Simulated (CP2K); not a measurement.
# PM6 run of BPH3SeSCl (SMILES SP([SeH])BCl)

Aim: the vertical electron affinity of BPH3SeSCl at PM6, from 2 runs. 

The results are computed with CP2K 2026.2.

3 further runs of the same task are left out: 3 that didn't finish.

## 1. Starting point

BPH3SeSCl: 8 atoms, total charge 0, spin state singlet. SMILES: `SP([SeH])BCl`. Geometry: a rough force-field guess. This is one conformer, not always the lowest.

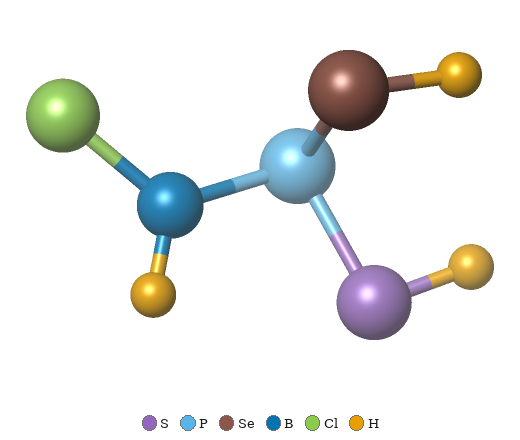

Viewed from a chosen angle; sulfur purple, phosphorus blue, selenium brown, boron blue, chlorine green, hydrogen amber.

## 2. Energy and gradient at PM6

Input file qs.inp:

```
&global
   project_name qs
   run_type ENERGY_FORCE
   print_level MEDIUM
&end global

&force_eval
   method Quickstep
   &dft
      &qs
         method PM6
         eps_default 1.0E-10
         &se
            &coulomb
               cutoff [angstrom] 50
               rc_range [angstrom] 0
            &end coulomb
            &exchange
               cutoff [angstrom] 50
               rc_range [angstrom] 0
            &end exchange
         &end se
      &end qs
      ! no periodic images
      &poisson
         periodic NONE
         poisson_solver ANALYTIC
      &end poisson
      ! self-consistent field
      &scf
         scf_guess ATOMIC
         eps_scf 1.0E-07
         max_scf 30
         &ot
            minimizer DIIS
            preconditioner FULL_SINGLE_INVERSE
         &end ot
         &outer_scf
            eps_scf 1.0E-07
            max_scf 10
         &end outer_scf
      &end scf
      &print
         &moments
            periodic F
            reference COM
            max_moment 1
         &end moments
         &mo_cubes
            nlumo 3
            nhomo -1
            write_cube F
         &end mo_cubes
         &hirshfeld OFF
         &end hirshfeld
      &end print
   &end dft
   ! structure
   &subsys
      &cell
         abc 15.3 15.9 16.2
         periodic NONE
      &end cell
      &coord
         SCALED T
         S    0.40880392   0.60575786   0.54940741
         P    0.46101961   0.48375786   0.54310494
         Se   0.59882353   0.53141195   0.52298148
         B    0.44390196   0.47014780   0.42645062
         Cl   0.48467320   0.37720440   0.37103086
         H    0.43770588   0.62279560   0.62896914
         H    0.60831373   0.55798428   0.61511111
         H    0.39168627   0.51492138   0.39160494
      &end coord
   &end subsys
   &print
      &forces ON
      &end forces
   &end print
&end force_eval
```

Launch:

```console
$ OMP_NUM_THREADS=1 cp2k.psmp qs.inp > qs.out
```

Log:

```text
CP2K| version string:                                       CP2K version 2026.2
[...]
 GLOBAL| Method name                                                        CP2K
[...]
 GLOBAL| Run type                                                   ENERGY_FORCE
[...]
                             - Atoms:                                          8
[...]
                             - Spherical basis functions:                     38
[...]
 Number of electrons:                                                         30
[...]
     1 OT DIIS     0.80E-01    0.0     0.22939948       -25.7742728063 -2.58E+01
[...]
    27 OT DIIS     0.80E-01    0.0     0.00000009       -29.6813936909 -1.59E-12
  *** SCF run converged in    27 steps ***
  Core-core repulsion energy [eV]:                           1600.62379955547817
  Core Hamiltonian energy [eV]:                             -1240.31344013561943
  Two-electron integral energy [eV]:                        -2335.96431308117508
  Electronic energy [eV]:                                   -2408.29559667620742
  Total energy [eV]:                                         -807.67179712072880
  Atomic reference energy [eV]:                               809.30302796630815
  Heat of formation [kcal/mol]:                                37.61707991974590
[...]
 SE_DIPOLE| Moment [Debye]         -0.49180511      -1.39087244      -1.82887136
 SE_DIPOLE| Derivative [a.u.]       0.00000000       0.00000000       0.00000000
 *** WARNING in qs_scf_post_se.F:140 :: Printing of MO cube files not ***
 *** implemented for Semi-Empirical method.                           ***
 ENERGY| Total FORCE_EVAL ( QS ) energy [hartree]            -29.681393690904599
 FORCES| Atomic forces [hartree/bohr]
 FORCES|   Atom     x               y               z               |f|
 FORCES|      1 -2.56131649E-02  1.59424449E-02  1.75231682E-02   3.48892131E-02
 FORCES|      2  2.62932148E-02  1.10776629E-02  4.83109468E-02   5.61069991E-02
 FORCES|      3  1.93293216E-02 -1.05442262E-02  2.47538743E-02   3.31294080E-02
 FORCES|      4 -1.03633668E-02 -3.15956769E-02 -6.13515732E-02   6.97832480E-02
 FORCES|      5 -9.95871801E-03  3.06775789E-02  1.35214343E-02   3.49731196E-02
 FORCES|      6 -7.85907997E-03  2.92598380E-04 -1.05018219E-02   1.31201759E-02
 FORCES|      7 -2.17547034E-03 -9.61180060E-03 -2.94328347E-02   3.10388650E-02
 FORCES|      8  1.03472636E-02 -6.23858143E-03 -2.82319372E-03   1.24079081E-02
 FORCES| Sum     3.53883589E-16  3.74700271E-16 -1.11022302E-16
 FORCES| Total atomic force                                       5.27218967E-16
[...]
```

Wall time 1.1 s (1 thread of Arm Neoverse N1, shared host); peak memory 0.14 GiB.

## 3. The doublet anion, same level

Input file job.inp:

```
&FORCE_EVAL
  METHOD QS
  &DFT
    CHARGE -1
    MULTIPLICITY 2
    UNRESTRICTED_KOHN_SHAM T
    &QS
      METHOD PM6
      EPS_DEFAULT 1.0E-10
      &SE
        &COULOMB
          CUTOFF [angstrom] 50
          RC_RANGE [angstrom] 0
        &END COULOMB
        &EXCHANGE
          CUTOFF [angstrom] 50
          RC_RANGE [angstrom] 0
        &END EXCHANGE
      &END SE
    &END QS
    &POISSON
      PERIODIC NONE
      POISSON_SOLVER ANALYTIC
    &END POISSON
    &SCF
      SCF_GUESS ATOMIC
      EPS_SCF 1.0E-07
      MAX_SCF 150
      ADDED_MOS 8
      &DIAGONALIZATION
        ALGORITHM STANDARD
      &END DIAGONALIZATION
      &MIXING
        METHOD DIRECT_P_MIXING
        ALPHA 0.4
      &END MIXING
    &END SCF
    &PRINT
      &MOMENTS
        PERIODIC F
        REFERENCE COM
        MAX_MOMENT 1
      &END MOMENTS
      &MO ON
        ENERGIES T
        OCCUPATION_NUMBERS T
        NDIGITS 6
        &EACH
          QS_SCF 0
        &END EACH
        ADD_LAST NUMERIC
      &END MO
      &HIRSHFELD OFF
      &END HIRSHFELD
    &END PRINT
  &END DFT
  &SUBSYS
    &CELL
      ABC 15.3 15.9 16.2
      PERIODIC NONE
    &END CELL
    &COORD
      SCALED T
      S    0.40880392   0.60575786   0.54940741
      P    0.46101961   0.48375786   0.54310494
      Se   0.59882353   0.53141195   0.52298148
      B    0.44390196   0.47014780   0.42645062
      Cl   0.48467320   0.37720440   0.37103086
      H    0.43770588   0.62279560   0.62896914
      H    0.60831373   0.55798428   0.61511111
      H    0.39168627   0.51492138   0.39160494
    &END COORD
  &END SUBSYS
  &PRINT
    &FORCES ON
    &END FORCES
  &END PRINT
&END FORCE_EVAL

&GLOBAL
  PROJECT_NAME job
  RUN_TYPE ENERGY_FORCE
  PRINT_LEVEL MEDIUM
&END GLOBAL
```

Launch:

```console
$ OMP_NUM_THREADS=1 cp2k.psmp job.inp > job.out
```

Log:

```text
CP2K| version string:                                       CP2K version 2026.2
[...]
 GLOBAL| Method name                                                        CP2K
[...]
 GLOBAL| Run type                                                   ENERGY_FORCE
[...]
                             - Atoms:                                          8
[...]
                             - Spherical basis functions:                     38
[...]
 Number of electrons:                                                         16
[...]
     1 P_Mix/Diag. 0.40E+00    0.0     0.49154811       -24.1988253282 -2.42E+01
[...]
    44 DIIS/Diag.  0.91E-07    0.0     0.00000010       -29.7525632217 -1.78E-13
  *** SCF run converged in    44 steps ***
  Core-core repulsion energy [eV]:                           1600.62379955547817
  Core Hamiltonian energy [eV]:                             -1263.82305667825131
  Two-electron integral energy [eV]:                        -2292.81832283692256
  Electronic energy [eV]:                                   -2410.23221809671259
  Total energy [eV]:                                         -809.60841854123441
  Atomic reference energy [eV]:                               809.30302796630815
  Heat of formation [kcal/mol]:                                -7.04247451847258
[...]
 SE_DIPOLE| Moment [Debye]         -2.55927207      -2.20402694      -4.70446040
 SE_DIPOLE| Derivative [a.u.]       0.00000000       0.00000000       0.00000000
 ENERGY| Total FORCE_EVAL ( QS ) energy [hartree]            -29.752563221666954
 FORCES| Atomic forces [hartree/bohr]
 FORCES|   Atom     x               y               z               |f|
 FORCES|      1 -2.62828226E-02  2.00425696E-02  2.15683531E-02   3.94675211E-02
 FORCES|      2  6.85658251E-03 -3.98046758E-03  2.94557848E-02   3.05040997E-02
 FORCES|      3  2.78817605E-02 -4.02913417E-03  2.72723801E-02   3.92098101E-02
 FORCES|      4  2.97972728E-03 -3.09688334E-03 -4.13859269E-02   4.16084656E-02
 FORCES|      5 -9.84655978E-03  1.18044292E-02  6.39164281E-03   1.66478944E-02
 FORCES|      6 -8.14425094E-03  4.01503815E-04 -1.31537282E-02   1.54761298E-02
 FORCES|      7  3.59206160E-04 -9.41066572E-03 -3.20325913E-02   3.33882699E-02
 FORCES|      8  6.19635694E-03 -1.17313518E-02  1.88408565E-03   1.34003445E-02
 FORCES| Sum     3.22658567E-16 -1.11022302E-16  6.66133815E-16
 FORCES| Total atomic force                                       7.48444227E-16
[...]
```

It took 0.65 s on 1 thread of Arm Neoverse N1, shared host; peak memory 0.14 GiB.

## 4. Outcome

Level: PM6.

| quantity | value |
| --- | --- |
| singlet BPH3SeSCl: total energy | -29.68139 Eh |
| singlet BPH3SeSCl: dipole moment | 2.35 D |
| singlet BPH3SeSCl: heat of formation at this unrelaxed shape | 37.6 kcal/mol |
| singlet BPH3SeSCl: largest force on an atom | 3.588 eV/Å |
| doublet anion: total energy | -29.75256 Eh |
| doublet anion: HOMO energy (highest over α and β) | -2.24 eV |
| doublet anion: LUMO energy (lowest over α and β) | 3.88 eV |
| doublet anion: heat of formation at this unrelaxed shape | -7.0 kcal/mol |
| doublet anion: largest force on an atom | 2.140 eV/Å |
| vertical electron affinity (to the doublet anion) | 1.937 eV |

**Reading.** At fixed nuclei the extra electron is bound by 1.94 eV (45 kcal/mol). The largest force (singlet BPH3SeSCl) is 3.59 eV/Å: the shape isn't a stationary point for this species at this level. A minimal valence basis can't be trusted even for the sign of an electron affinity.
